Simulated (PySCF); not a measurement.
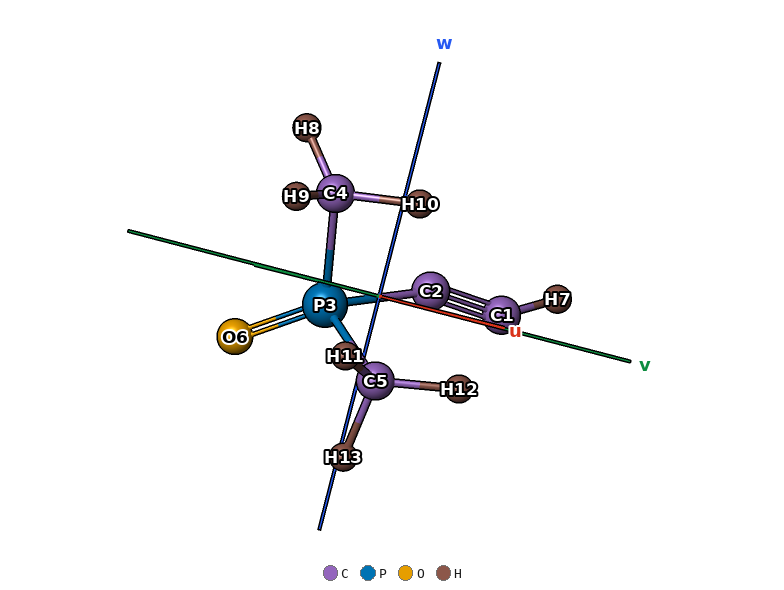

The lines u, v and w are the principal axes of the static dipole polarisability. Geometry: a distorted geometry made from a computed GFN2-xTB structure, not a minimum. Level of theory: PBE0/def2-SVPD (PySCF 2.14.0).

Along which axis is the molecule most polarisable, and along which least?

Answer. Most along v (nearly parallel to the C1–C2 bond), least along u.

Give the three principal values.

Answer. u 68.2, v 97.3, w 72.5 bohr³; mean 79.3, anisotropy 27.2 bohr³.

The TDDFT PBE0/def2-SVPD run behind this (13 atoms in its input) took 62 s on one thread (processor not recorded).
